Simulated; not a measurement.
# C2H7BOSi: single point from an input written key by key

A script is to give a single point from an input written key by key; the system is C2H7BOSi. SMILES: CB1O[SiH]1C.

Computed with an electronic-structure code through its Python package. Level of theory: B3LYP/cc-pVDZ.

## (1) The structure

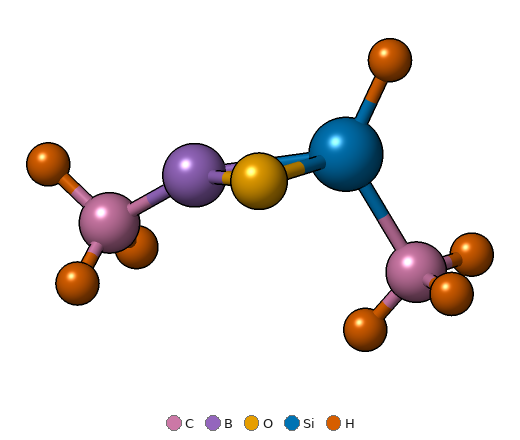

The structure that the script starts from, seen from a chosen angle (carbon pink, boron purple, oxygen amber, silicon blue, hydrogen orange).

No structure file is read: the coordinates are typed or built in the script.

## (2) The code

Input file run_deck.py:

```python
# -*- coding: utf-8 -*-
'''C2H7BOSi through the session interface.'''

import dft as az

deck = {
    'crystal': {
        'periodic': [False, False, False],
        'atoms': [
            {'symbol': 'C', 'position_ang': [-2.0173, 0.4415, 0.846]},
            {'symbol': 'B', 'position_ang': [-0.5085, 0.3866, 1.0838]},
            {'symbol': 'O', 'position_ang': [0.6286, -0.4339, 1.4039]},
            {'symbol': 'Si', 'position_ang': [1.2993, 0.4294, 0.0902]},
            {'symbol': 'C', 'position_ang': [1.3543, -0.7511, -1.3787]},
            {'symbol': 'H', 'position_ang': [-2.4947, 1.2967, 1.4773]},
            {'symbol': 'H', 'position_ang': [-2.2272, 0.7338, -0.2273]},
            {'symbol': 'H', 'position_ang': [-2.5013, -0.469, 1.0726]},
            {'symbol': 'H', 'position_ang': [2.3988, 1.2229, 0.5528]},
            {'symbol': 'H', 'position_ang': [0.3424, -1.1028, -1.6146]},
            {'symbol': 'H', 'position_ang': [1.7924, -0.2085, -2.2009]},
            {'symbol': 'H', 'position_ang': [2.0102, -1.6008, -1.0712]},
        ],
    },
    'basis': {'gaussian': {'orbitals': 'cc-pVDZ'}},
    'hamiltonian': {'xc': 'b3lyp'},
}
session = az.Session.from_dict(deck)
summary = session.plan(threads=1).execute().report

for key in ('converged', 'free_energy_ev', 'reference_energy_ev', 'n_frozen', 'n_occupied', 'n_virtual'):
    print(f'{key:22s} {summary[key]}')
symbols = ['C', 'B', 'O', 'Si', 'C', 'H', 'H', 'H', 'H', 'H', 'H', 'H']
field = summary['mean_field']
print('<S^2> =', round(abs(field['state']['spin_squared']), 4), ' all-electron relativity setting:', field['relativity'])
print('passes:', field['passes'])
if 'symmetry' in field:
    print('occupied orbitals by irrep:', field['symmetry']['occupied'])
```

## (3) Running it

The run is started by

```
python run_deck.py
```

Log:

```text
converged              True
free_energy_ev         -12789.780164086858
reference_energy_ev    -12789.780164086858
n_frozen               0
n_occupied             [23, 23]
n_virtual              [86, 86]
<S^2> = 0.0  all-electron relativity setting: none
passes: {'evaluations': 15, 'products': 13}
occupied orbitals by irrep: [{'A': 23}, {'A': 23}]
```

Run time: 3.8 s. Hardware: 1 thread of Arm Neoverse V1, shared host; peak memory 0.25 GiB.

## (4) What the engine kept of the run

From the engine's report, whether the script printed it or not:

| item | value |
| --- | --- |
| SCF cycles in all | 17 |
| orbitals | 109 |
| total energy (eV) | -12789.78016 |

## (5) Again, from the shell

The engine's input of that run, saved to a file, gives the whole log.

Input file input.yaml:

```yaml
crystal:
  periodic: [false, false, false]
  atoms:
    - { symbol: C, position_ang: [-2.0173, 0.4415, 0.846] }
    - { symbol: B, position_ang: [-0.5085, 0.3866, 1.0838] }
    - { symbol: O, position_ang: [0.6286, -0.4339, 1.4039] }
    - { symbol: Si, position_ang: [1.2993, 0.4294, 0.0902] }
    - { symbol: C, position_ang: [1.3543, -0.7511, -1.3787] }
    - { symbol: H, position_ang: [-2.4947, 1.2967, 1.4773] }
    - { symbol: H, position_ang: [-2.2272, 0.7338, -0.2273] }
    - { symbol: H, position_ang: [-2.5013, -0.469, 1.0726] }
    - { symbol: H, position_ang: [2.3988, 1.2229, 0.5528] }
    - { symbol: H, position_ang: [0.3424, -1.1028, -1.6146] }
    - { symbol: H, position_ang: [1.7924, -0.2085, -2.2009] }
    - { symbol: H, position_ang: [2.0102, -1.6008, -1.0712] }
basis:
  gaussian: { orbitals: cc-pVDZ }
hamiltonian:
  xc: b3lyp
```

The run is started by

```
dft run input.yaml --threads 1 --pin off --max-ram 4096MiB --backend cpu --events-out ev --progress --plain --runs-dir out
```

Log:

```text
Warning: RAYON_NUM_THREADS=1 ignored (pool sized by the plan → 1); use --threads N
Engine: dft, aarch64-unknown-linux-gnu
Functional definition: B3LYP
  parameter a0 = 0.2
  parameter ax = 0.72
  parameter ac = 0.81
  exchange = (1 - a0 - ax)*slater_x + ax*b88_x + a0*exact_x
  correlation = (1 - ac)*vwn_rpa_c + ac*lyp_c
1327 factors; their error is unknown
mean field evaluation 1: about -12777.8778 eV, gradient 7.3e1 eV
mean field evaluation 2: about -12756.8600 eV, gradient 1.2e2 eV
mean field evaluation 4: about -12789.6809 eV, gradient 5.6e0 eV
mean field evaluation 8: about -12789.7591 eV, gradient 1.5e-1 eV
mean field evaluation 16: about -12789.7799 eV, gradient 5.7e-5 eV
mean field -12789.77990117 eV, -470.0157421437 hartree, gradient 5.7e-5 eV, S^2 0.000000; 0 other end points of the search recorded, 0 dependent functions left out
reference -12789.78016409 eV, -470.0157518058 hartree; 23, 23 occupied and 86, 86 virtual orbitals, 1327 factors
Total energy: -12789.78016409 eV, -470.0157518058 hartree
```

Run time: 3.7 s. Hardware: 1 thread of Arm Neoverse V1, shared host; peak memory 0.2 GiB.

Script and command line differ by 0.000 meV in the energy.

## (6) Results

| quantity | value |
| --- | --- |
| total energy | -12789.7802 eV |

The run converged in 17 cycles with 109 orbitals. What to keep in mind:
- The geometry is a force-field or estimated start, not a minimum of this method, and the basis set is short of its limit.
- b3lyp holds the VWN-RPA fit, as in Gaussian; the form of ORCA and Turbomole is b3lyp5.
